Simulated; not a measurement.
N2···H5NSi (SMILES N#N.[SiH3]N)

Input file:

```
crystal:
  periodic: [false, false, false]
  atoms:
    - {symbol: N, position_ang: [0.004168, 0.111576, -3.568975]}
    - {symbol: N, position_ang: [-0.556805, 0.135744, -2.635754]}
    - {symbol: Si, position_ang: [0.692542, -0.254112, 0.967425]}
    - {symbol: N, position_ang: [-0.844881, 0.486616, 0.762198]}
    - {symbol: H, position_ang: [1.589256, 0.228607, -0.115220]}
    - {symbol: H, position_ang: [1.220961, 0.154000, 2.294896]}
    - {symbol: H, position_ang: [0.712997, -1.747663, 0.919650]}
    - {symbol: H, position_ang: [-1.517725, 0.449179, 1.510643]}
    - {symbol: H, position_ang: [-1.300412, 0.436153, -0.134962]}
basis:
  gaussian: {orbitals: "def2-TZVPPD.json"}
hamiltonian: {xc: pbe0, dispersion: d4}
output: {orbitals: {seedname: orbitals}}
```

Command:

```sh
dft run in.yaml --threads 4 --pin off --events-out ev --progress --plain --max-ram 9574MiB
```

Geometry: PBE0-D4/def2-TZVP.

Method: RKS PBE0-D4/def2-TZVPPD.

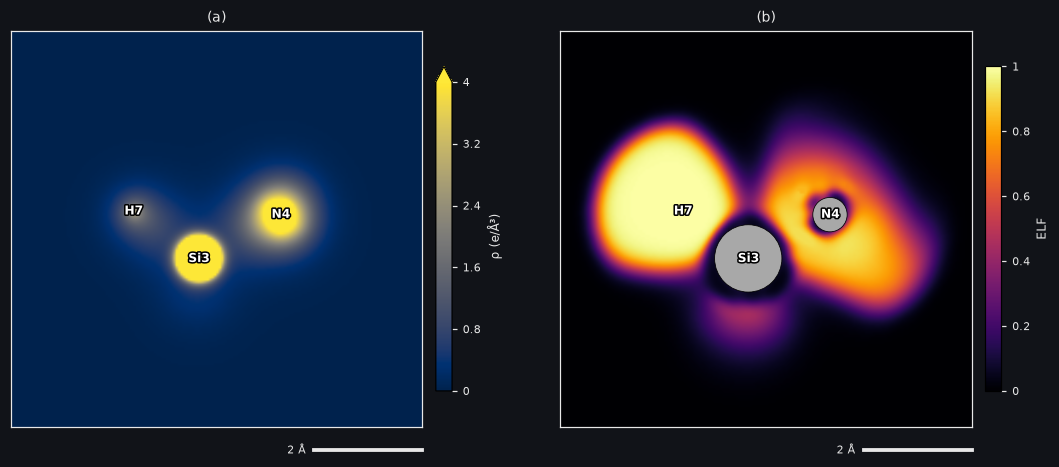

Figure 1. (a) electron density; (b) ELF on the plane of atoms N4, Si3 and H7. Grey discs cover the atomic cores in the ELF map.

Q: Read the bonding off the picture.

A:
- The section cuts through Si, N and H sites.
- Si–N (1.72 Å): ρ at the midpoint is about 1.1 e/Å³; the ELF peaks at about 0.90 between the atoms; a shared but strongly polarised pair.
- Si–H (1.49 Å): the density is about 0.8 e/Å³ at the midpoint; the ELF climbs to about 1 towards the hydrogen, as it does in any bond to H.
- The ELF also peaks beside N4, away from the bonds: lone-pair regions.

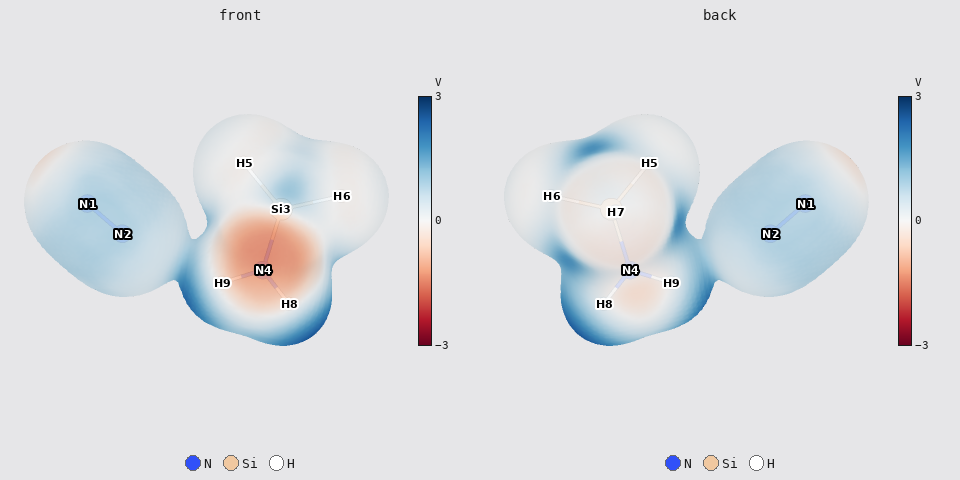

Figure 2. The electrostatic potential painted on the density surface at 0.004 e/bohr³, seen from the front and from behind; red is negative and blue positive.

Q: Describe the electrostatic potential map.

A: The most negative region (about −1.4 V, or −32 kcal/mol for a unit charge) lies over N4, the most positive (about +2.4 V, or +55 kcal/mol for a unit charge) over H8. N4 is a likely acceptor of a hydrogen bond.

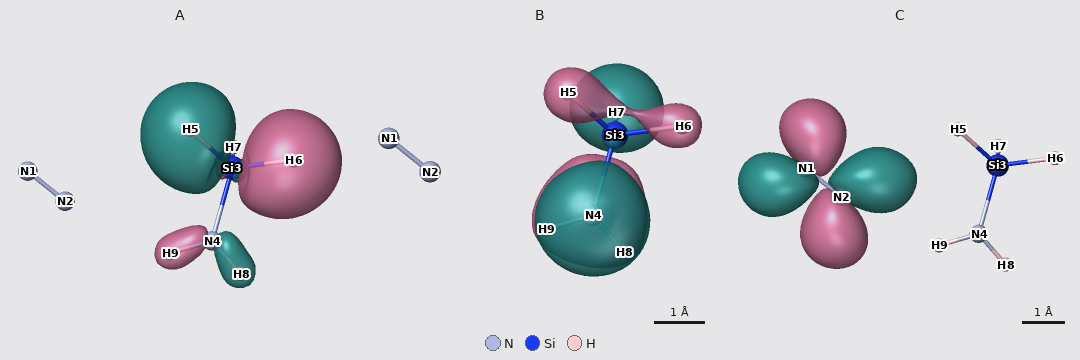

Figure 3. Three frontier orbitals at ±0.1 Å⁻³ᐟ² (teal and pink are the two phases), in no order.

Q: Which picture is the HOMO−1, the HOMO and the LUMO?

A: A is the HOMO−1 (−9.46 eV). Its weight (Hirshfeld) is mainly on Si3 (about 40 %), H6 (about 30 %) and H5 (about 25 %). B is the HOMO (−7.42 eV). By Hirshfeld shares it lies mainly on N4 (about 60 %), Si3 (about 15 %) and H7 (about 10 %). C is the LUMO (−0.72 eV). Its weight (Hirshfeld) is mainly on N1 (about 50 %) and N2 (about 45 %); π-antibonding (π*) across N1–N2.

Q: What is the HOMO–LUMO gap?

A: 6.70 eV between the orbital energies.

Run time: the PBE0-D4/def2-TZVPPD run behind this (9 atoms in its input) took 1.9 s of wall time on 4 threads of Arm Neoverse V1. The host was shared, and the program was a development build.
